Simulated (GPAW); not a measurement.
# Deformation density of RbCdF₃

RbCdF₃ in the cubic space group Pm3̄m, a = 4.461 Å. The map shows the electron density less that of free, spherical, neutral atoms set at the same places, in a plane through a Cd atom and its nearest F neighbour. It comes from a density by PBE in GPAW (a 550 eV cutoff and 4 × 4 × 4 k-points). The cell and the atoms were relaxed with PBE first. Red marks more electrons than in the free atoms, blue fewer; grey discs hide the 0.65 Å about each nucleus in or near the plane.

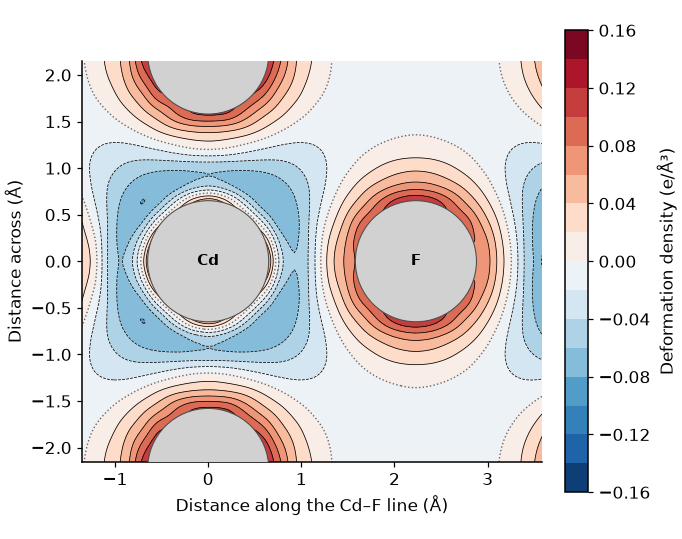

Cd and F are 2.23 Å apart. Halfway between them the deformation density is −0.033 e/Å³. In this plane F sits in a shell of extra electrons and Cd in one of missing electrons. Counted over the region closer to an atom than to any other, the charges are F −0.22 e, Rb +0.18 e and Cd +0.48 e (positive where electrons were lost). In the whole cell, more than half an ångström from the nuclei, the deformation density runs from −0.096 to 0.195 e/Å³. The structure is taken as given: this run doesn't tell whether it is the form that the compound takes at room conditions.

Values given without a source come from calculations.

Run time: 9.7 s on 4 MPI ranks of AMD EPYC 7B13 (Zen 3), shared host (GPAW, SCF and density, PBE, RbCdF3, 5 atoms, k-mesh 4×4×4, cutoff 550 eV).
